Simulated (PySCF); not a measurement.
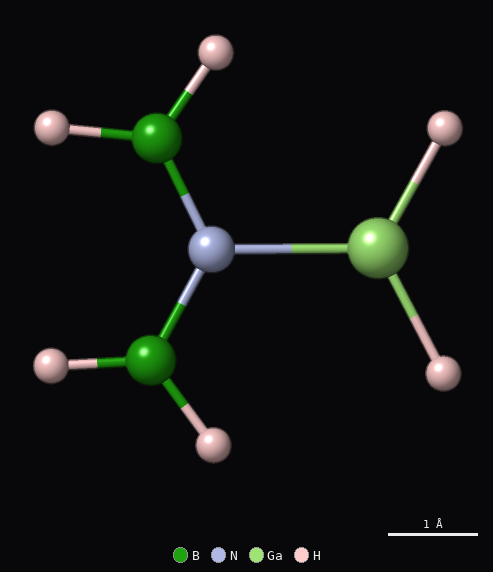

This is the input geometry for a relaxation of GaB2NH6. The picture is a ball-and-stick view, seen face on.

The start comes from GFN2-xTB. Its atoms were then displaced at random by about 0.01 Å.

Computed with PBE0-D3(BJ)/def2-SVP geometry optimisation, gas phase (PySCF).

```xyz
10

B     0.0508   -1.3383    0.8103
N     0.1920   -0.1074    0.0845
B     1.4086    0.5540   -0.1630
Ga   -1.3519    0.7218   -0.6307
H    -1.0707   -1.7537    0.8870
H     0.9400   -1.8545    1.2904
H     1.4043    1.5650   -0.7719
H     2.4546    0.1219    0.2347
H    -2.7608   -0.0043   -0.3683
H    -1.2164    2.0746   -1.3940
```

Question: Predict the outcome.

Answer: After 6 geometry steps the energy has fallen by 0.156 eV. H8 moves most after the best rigid fit: 0.11 Å. Largest moves by element: H 0.11 Å, Ga 0.07 Å, N 0.07 Å, B 0.06 Å. Near-neighbour distances that change, for instance: B1–H6 1.135 → 1.210 Å, Ga4–H9 1.607 → 1.562 Å, B3–H7 1.180 → 1.213 Å, N2–B3 1.407 → 1.429 Å. Bond angles that change, for instance: N2–B1–H5 114.9° → 119.7°, H9–Ga4–H10 123.3° → 127.6°, B1–N2–B3 125.2° → 121.2°. Cost: 28 s on 1 thread of Arm Neoverse V1 (shared host).

Final geometry:

```xyz
10

B     0.0295   -1.2876    0.8046
N     0.1415   -0.0724    0.0602
B     1.4127    0.5402   -0.1685
Ga   -1.4163    0.7350   -0.6384
H    -1.0613   -1.7919    0.9700
H     1.0198   -1.8055    1.2680
H     1.4767    1.5767   -0.7954
H     2.4186    0.0222    0.2608
H    -2.7488   -0.0576   -0.4495
H    -1.2220    2.1199   -1.3329
```

After the run, drawn alike:

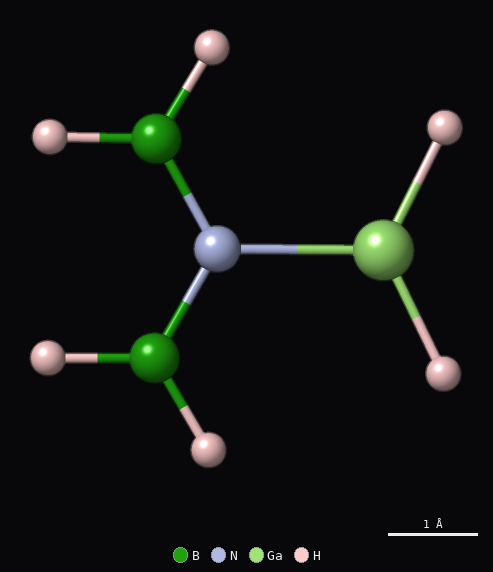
